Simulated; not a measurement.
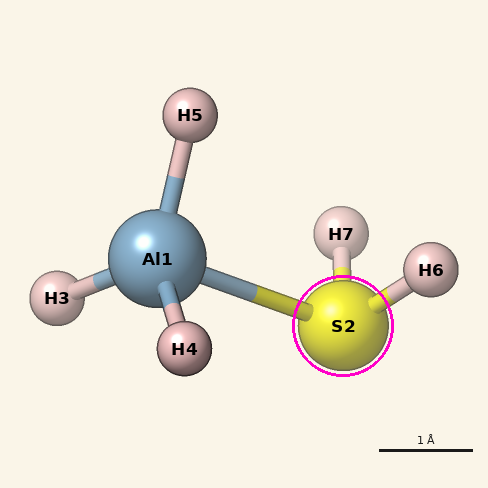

The picture comes from a calculation with the program.

Orthographic view. Depth is shown by fading: the farther an atom, the more it takes the colour of the background. The species has charge +1 and is a spin doublet. Geometry: the geometry of the neutral molecule.

Which atoms are bonded to the circled atom?

The circled atom is S2; it is bonded to Al1, H6, H7.

Of Al1 and H3, which is nearer the viewer?

Al1; the bond to H3 points away from the viewer, so it looks shorter than its 1.60 Å.

Which atom is nearest the viewer?

H4, 1.8 Å in front of the mean position.

Which atom is farthest from the viewer?

H7, 1.7 Å behind the mean position.

The PBE-D4/def2-TZVPP run behind this (7 atoms in its input) took 4.9 s of wall time on 4 threads of Arm Neoverse V1. The host was shared, so the time is rough. The program was a development build.
